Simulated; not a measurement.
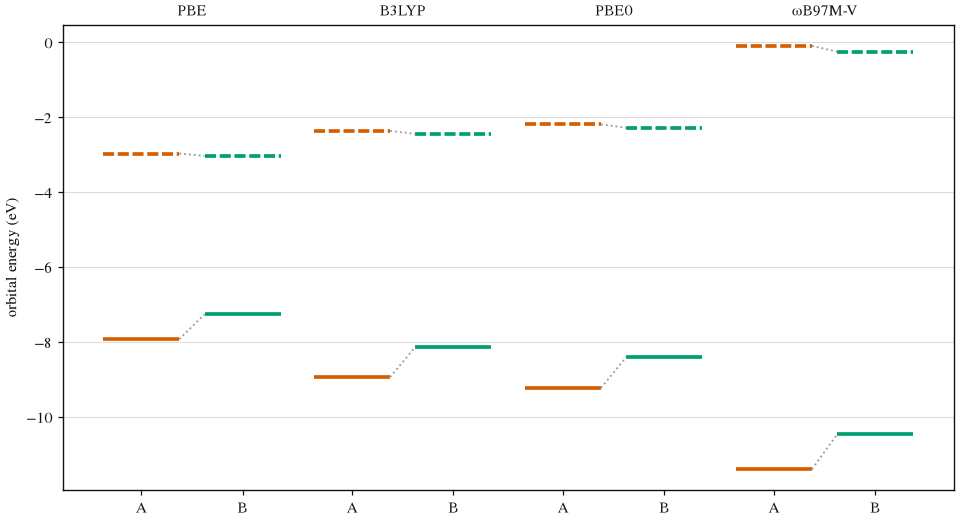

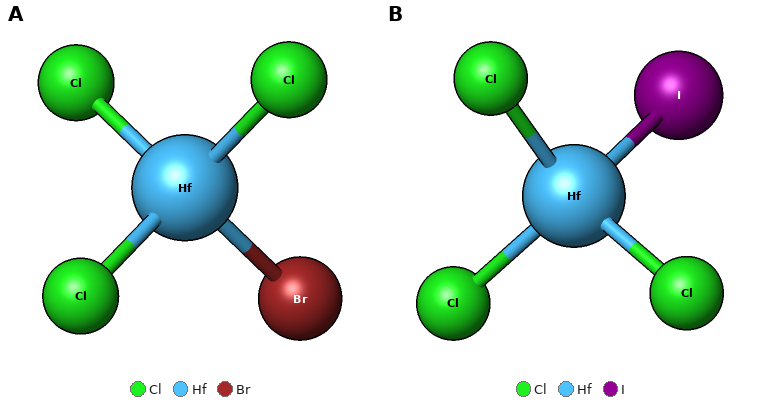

One change: A, HfBrCl₃ (SMILES [Cl][Hf]([Cl])([Cl])[Br]), becomes B, HfICl₃ (SMILES [Cl][Hf]([Cl])([Cl])[I]). Br on Hf is replaced by I. HOMO (solid) and LUMO (dashed) computed in def2-TZVPP at PBE0-D4/def2-TZVP geometries, both minima by their frequencies, gas phase.

Question: What does the change do to HOMO and LUMO?

Answer: PBE: the HOMO rises by 0.67 eV, the LUMO falls by 0.06 eV, and the separation goes from 4.96 to 4.23 eV. B3LYP: the HOMO rises by 0.81 eV, the LUMO falls by 0.08 eV, and the separation goes from 6.57 to 5.68 eV. PBE0: the HOMO rises by 0.83 eV, the LUMO falls by 0.09 eV, and the separation goes from 7.04 to 6.12 eV. ωB97M-V: the HOMO rises by 0.93 eV, the LUMO falls by 0.16 eV, and the separation goes from 11.30 to 10.21 eV.

Question: Do the functionals agree on the effect?

Answer: They agree on the direction for both levels; the HOMO shift lies between 0.67 and 0.93 eV and the LUMO shift between −0.16 and −0.06 eV, while the separations themselves differ by up to 6.3 eV between functionals.

Known limits of this run: core potentials past krypton; spin-orbit coupling is left out, and with I and Hf it can shift these values.
